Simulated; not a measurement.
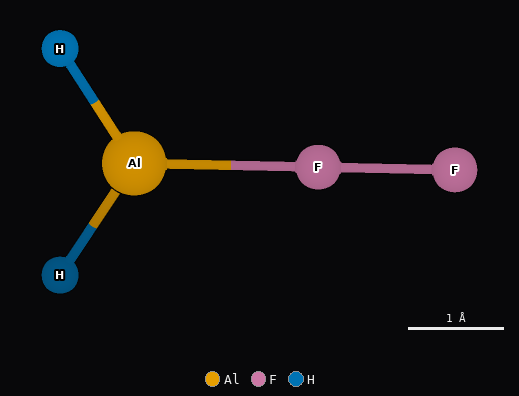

*The structure as given in the input (ball-and-stick view, seen at a tilt). Sticks mark near contacts.*

Bond lengths as drawn: Al–F 1.94 Å, Al–H 1.56 Å and F–F 1.44 Å.

**AlH₂F₂: geometry relaxation**

- system: AlH₂F₂, multiplicity 2
- method: UKS PBE/cc-pVDZ

The input holds or restrains some coordinates. It belongs to a series of runs on one base structure; here: pulled along the bonds that form and break, towards end A.

The program's output
```
The last accepted step is kept in [file] (removed where the run ends without a failure and the disk answers)
Engine: dft, aarch64-unknown-linux-gnu
Functional definition: PBE
  parameter kappa = 0.804
  parameter beta = 0.06672455060314922
  exchange = pbe_x(kappa = kappa, mu = beta*pi^2/3)
  correlation = pbe_c(beta = beta)
641 factors; their error is unknown
mean field evaluation 1: about -12047.4175 eV, gradient 2.3e1 eV
mean field evaluation 2: about -11984.9686 eV, gradient 1.1e2 eV
mean field evaluation 4: about -12049.4339 eV, gradient 7.7e0 eV
mean field evaluation 8: about -12049.6095 eV, gradient 1.5e-1 eV
mean field evaluation 16: about -12049.5725 eV, gradient 1.3e-5 eV
mean field evaluation 32: about -12048.1622 eV, gradient 5.2e0 eV
mean field -12049.57253194 eV, -442.8136230551 hartree, gradient 1.3e-5 eV, S^2 0.751587; 3 other end points of the search recorded, 0 dependent functions left out
the calculation of the forces begins
reference -12049.57256974 eV, -442.8136244445 hartree; 17, 16 occupied and 39, 40 virtual orbitals, 641 factors
relax step   1: F+E_penalty+E_count = -12049.57253194 eV  Δ(F+E_penalty+E_count) = +0.000e0 eV  max|allowed force component| = 1.254e1 eV/Å  E_restraint = 13.08750000 eV  max|allowed force component, restraints' pulls added| = 4.704e1 eV/Å  Δτ_max = 0.0000 Å  (101 SCF iters, accepted)
  distance F 1 - F 4 = 1.4400 Å
  distance Al 0 - F 1 = 1.9400 Å
these checks for a lower state are left out or cut short: starts, cluster_reference, orbital_swaps, neighbouring_geometries, increment
641 factors; their error is unknown
mean field -12051.94578673 eV, -442.9008385600 hartree, gradient 8.8e-6 eV, S^2 0.750887; 0 other end points of the search recorded, 0 dependent functions left out
the calculation of the forces begins
reference -12051.94582400 eV, -442.9008399297 hartree; 17, 16 occupied and 39, 40 virtual orbitals, 641 factors
relax step   2: F+E_penalty+E_count = -12051.94578673 eV  Δ(F+E_penalty+E_count) = -2.373e0 eV  max|allowed force component| = 2.704e0 eV/Å  E_restraint = 4.19366773 eV  max|allowed force component, restraints' pulls added| = 2.085e1 eV/Å  Δτ_max = 0.1966 Å  (36 SCF iters, accepted)
  distance F 1 - F 4 = 1.8177 Å
  distance Al 0 - F 1 = 1.7726 Å
these checks for a lower state are left out or cut short: starts, cluster_reference, orbital_swaps, neighbouring_geometries, increment
641 factors; their error is unknown
mean field -12052.13924860 eV, -442.9079481527 hartree, gradient 2.1e-5 eV, S^2 0.750781; 0 other end points of the search recorded, 0 dependent functions left out
the calculation of the forces begins
reference -12052.13928535 eV, -442.9079495033 hartree; 17, 16 occupied and 39, 40 virtual orbitals, 641 factors
relax step   3: F+E_penalty+E_count = -12052.13924860 eV  Δ(F+E_penalty+E_count) = -1.935e-1 eV  max|allowed force component| = 1.786e0 eV/Å  E_restraint = 0.43828038 eV  max|allowed force component, restraints' pulls added| = 4.980e0 eV/Å  Δτ_max = 0.1962 Å  (41 SCF iters, accepted)
  distance F 1 - F 4 = 2.1725 Å
  distance Al 0 - F 1 = 1.6561 Å
these checks for a lower state are left out or cut short: starts, cluster_reference, orbital_swaps, neighbouring_geometries, increment
641 factors; their error is unknown
mean field evaluation 64: about -12052.1681 eV, gradient 9.0e-6 eV
mean field -12052.16812151 eV, -442.9090092126 hartree, gradient 9.0e-6 eV, S^2 0.750751; 0 other end points of the search recorded, 0 dependent functions left out
the calculation of the forces begins
reference -12052.16815831 eV, -442.9090105647 hartree; 17, 16 occupied and 39, 40 virtual orbitals, 641 factors
relax step   4: F+E_penalty+E_count = -12052.16812151 eV  Δ(F+E_penalty+E_count) = -2.887e-2 eV  max|allowed force component| = 3.088e-1 eV/Å  E_restraint = 0.00925866 eV  max|allowed force component, restraints' pulls added| = 9.718e-1 eV/Å  Δτ_max = 0.1231 Å  (40 SCF iters, accepted)
  distance F 1 - F 4 = 2.3364 Å
  distance Al 0 - F 1 = 1.7146 Å
these checks for a lower state are left out or cut short: starts, cluster_reference, orbital_swaps, neighbouring_geometries, increment
641 factors; their error is unknown
mean field -12052.17706671 eV, -442.9093379424 hartree, gradient 6.0e-6 eV, S^2 0.750749; 0 other end points of the search recorded, 0 dependent functions left out
the calculation of the forces begins
reference -12052.17710374 eV, -442.9093393032 hartree; 17, 16 occupied and 39, 40 virtual orbitals, 641 factors
relax step   5: F+E_penalty+E_count = -12052.17706671 eV  Δ(F+E_penalty+E_count) = -8.945e-3 eV  max|allowed force component| = 5.758e-1 eV/Å  E_restraint = 0.00268012 eV  max|allowed force component, restraints' pulls added| = 7.529e-2 eV/Å  Δτ_max = 0.0449 Å  (39 SCF iters, accepted)
  distance F 1 - F 4 = 2.3329 Å
  distance Al 0 - F 1 = 1.7013 Å
641 factors; their error is unknown
mean field evaluation 96: about -12051.7430 eV, gradient 7.6e0 eV
mean field evaluation 128: about -12051.9546 eV, gradient 6.4e-1 eV
mean field evaluation 160: about -12051.9323 eV, gradient 1.1e-1 eV
```

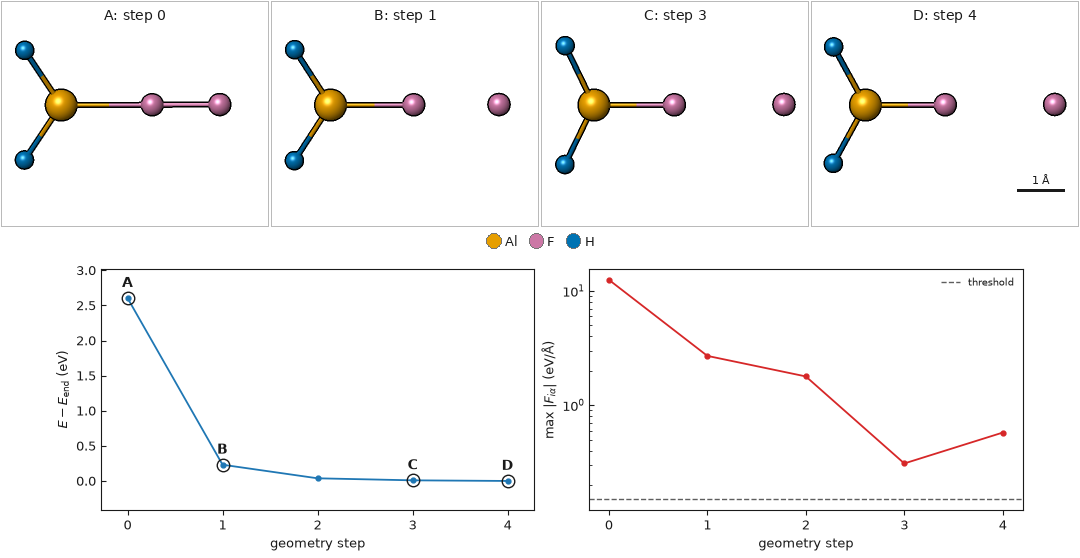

*Frames of the restrained relaxation (ball-and-stick view, seen at a tilt) above the curves, on which the letters mark them (the first geometry is step 0 here and step 1 in the log).*

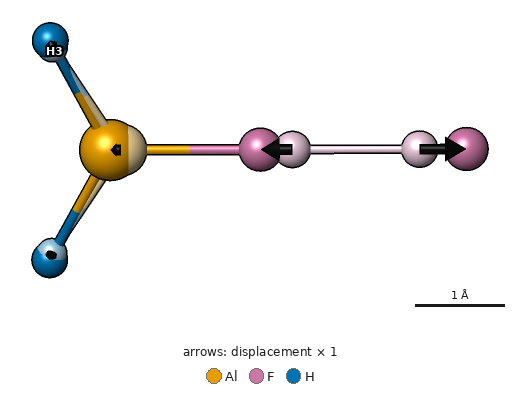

*Start (faint) and end (solid) with the displacements as black arrows, at true length (ball-and-stick view, seen at a tilt). The two geometries are laid on each other by the best rigid fit.*

Over 4 geometry steps the energy falls by 2.605 eV. The largest force component goes from 13 to 0.58 eV/Å. The largest move after the best rigid fit is that of F5, 0.53 Å. By element the largest moves are F 0.53 Å, Al 0.12 Å, H 0.09 Å. Distances before and after: F2–F5 1.440 → 2.333 Å, Al1–F2 1.940 → 1.701 Å, Al1–H3 1.560 → 1.588 Å. Among the angles that change: H3–Al1–H4 120.0° → 129.2°, F2–Al1–H3 120.0° → 115.4°. (Atoms are counted from 1 in the order of the input.)

```
mean field -12052.17706671 eV, -442.9093379424 hartree, gradient 6.0e-6 eV, S^2 0.750749; 13 other end points of the search recorded, 0 dependent functions left out
the calculation of the forces begins
reference -12052.17710374 eV, -442.9093393032 hartree; 17, 16 occupied and 39, 40 virtual orbitals, 641 factors
Total energy: -12052.17710374 eV, -442.9093393032 hartree
Atom 0 at    -0.000000     0.000000    -0.122637 Å, force     0.000000    -0.000000    -0.273518 eV/Å
Atom 1 at    -0.000000    -0.000000     1.578695 Å, force    -0.000000     0.000000     0.575816 eV/Å
Atom 2 at     1.434303     0.000000    -0.803833 Å, force     0.075286    -0.000000    -0.047922 eV/Å
Atom 3 at    -1.434303     0.000000    -0.803833 Å, force    -0.075286    -0.000000    -0.047922 eV/Å
Atom 4 at     0.000000     0.000000     3.911607 Å, force    -0.000000    -0.000000    -0.206454 eV/Å
Dipole moment:    -0.000000    -0.000000    -0.519084 e Å
```

Trajectory as extended XYZ (Å, eV, eV/Å), 5 frames, from step=1 to step=5
```
5
Properties=species:S:1:pos:R:3:forces:R:3 step=1 energy=-12049.57253
Al    0.0000    0.0000    0.0000    0.0000   0.0000   1.4893
F     0.0000    0.0000    1.9400    0.0000   0.0000 -12.5443
H     1.3510    0.0000   -0.7800    0.6039   0.0000  -0.0588
H    -1.3510    0.0000   -0.7800   -0.6039   0.0000  -0.0588
F     0.0000    0.0000    3.3800    0.0000   0.0000  11.1725
5
Properties=species:S:1:pos:R:3:forces:R:3 step=2 energy=-12051.94579
Al    0.0000    0.0000   -0.0137    0.0000   0.0000   0.8461
F     0.0000    0.0000    1.7589    0.0000   0.0000  -2.7036
H     1.3666    0.0000   -0.7809    0.4403   0.0000   0.0551
H    -1.3666    0.0000   -0.7809   -0.4403   0.0000   0.0551
F     0.0000    0.0000    3.5766    0.0000   0.0000   1.7473
5
Properties=species:S:1:pos:R:3:forces:R:3 step=3 energy=-12052.13925
Al    0.0000    0.0000   -0.0558    0.0000   0.0000  -1.5668
F     0.0000    0.0000    1.6004    0.0000   0.0000   1.7861
H     1.3913    0.0000   -0.7787    0.3778   0.0000  -0.0864
H    -1.3913    0.0000   -0.7787   -0.3778   0.0000  -0.0864
F     0.0000    0.0000    3.7728    0.0000   0.0000  -0.0464
5
Properties=species:S:1:pos:R:3:forces:R:3 step=4 energy=-12052.16812
Al    0.0000    0.0000   -0.1550    0.0000   0.0000   0.2345
F     0.0000    0.0000    1.5595    0.0000   0.0000   0.3088
H     1.4641    0.0000   -0.7702    0.0133   0.0000  -0.1612
H    -1.4641    0.0000   -0.7702   -0.0133   0.0000  -0.1612
F     0.0000    0.0000    3.8959    0.0000   0.0000  -0.2209
5
Properties=species:S:1:pos:R:3:forces:R:3 step=5 energy=-12052.17707
Al    0.0000    0.0000   -0.1226    0.0000   0.0000  -0.2735
F     0.0000    0.0000    1.5787    0.0000   0.0000   0.5758
H     1.4343    0.0000   -0.8038    0.0753   0.0000  -0.0479
H    -1.4343    0.0000   -0.8038   -0.0753   0.0000  -0.0479
F     0.0000    0.0000    3.9116    0.0000   0.0000  -0.2065
```

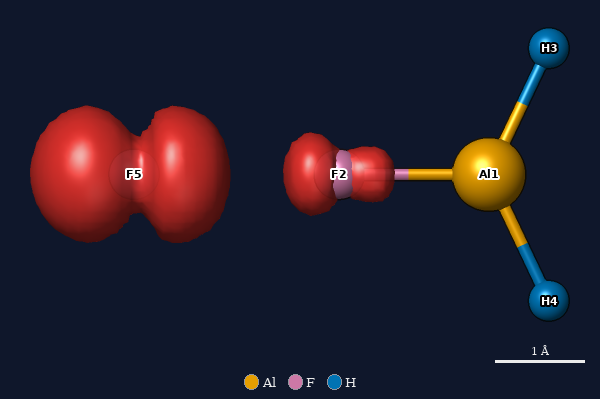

*Isosurface of the spin density at +0.03 e/Å³ (red), seen face on.*

The unpaired spin (1 electron) lies mostly on F5 (about 0.9), in electrons by Hirshfeld's partition.

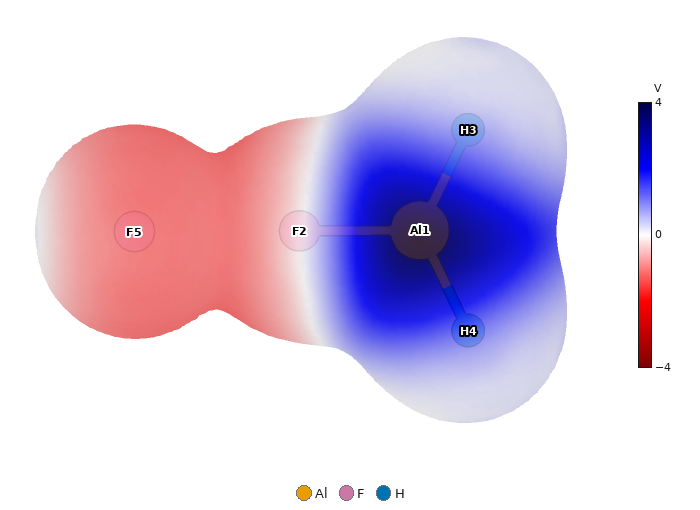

*The electrostatic potential painted on the density surface at 0.002 e/bohr³, seen at a tilt; red is negative and blue positive.*

A positive charge is drawn to the negative regions and a negative charge to the positive ones.

This output came from the following input.

The input
```yaml
crystal:
  periodic: [false, false, false]
  atoms:
    - { symbol: Al, position_ang: [0.0, 0.0, 0.0] }
    - { symbol: F, position_ang: [0.0, 0.0, 1.94] }
    - { symbol: H, position_ang: [1.351, 0.0, -0.78] }
    - { symbol: H, position_ang: [-1.351, 0.0, -0.78] }
    - { symbol: F, position_ang: [0.0, 0.0, 3.38] }
magnetization:
  spin_polarized: true
  initial_magnetization: 1
basis:
  gaussian: { orbitals: cc-pVDZ }
hamiltonian:
  xc: pbe
relax:
  f_tol: 0.15
  max_steps: 25
  restrain:
    - { distance: [1, 4], at: 2.34, k: 30.0 }
    - { distance: [0, 1], at: 1.69, k: 30.0 }
output:
  orbitals: {}
```

Launched with:
```bash
dft run input.yaml --threads 1 --pin off --max-ram 2048MiB --backend cpu --events-out ev --progress --plain --runs-dir out
```

Summary

```json
{"quantity": "outcome", "value": "converged under the restraints of the input"}
{"quantity": "total energy", "value": "−12052.1771 eV"}
{"quantity": "mean-field energy", "value": "−12052.1771 eV"}
{"quantity": "⟨S²⟩", "value": "0.751"}
{"quantity": "largest force (length of the vector) at the end, held atoms and coordinates included", "value": "0.576 eV/Å"}
{"quantity": "hardware", "value": "1 thread of Arm Neoverse V2, 24 GiB of memory available, shared host"}
{"quantity": "wall time", "value": "27 s"}
{"quantity": "peak memory", "value": "0.13 GiB"}
```
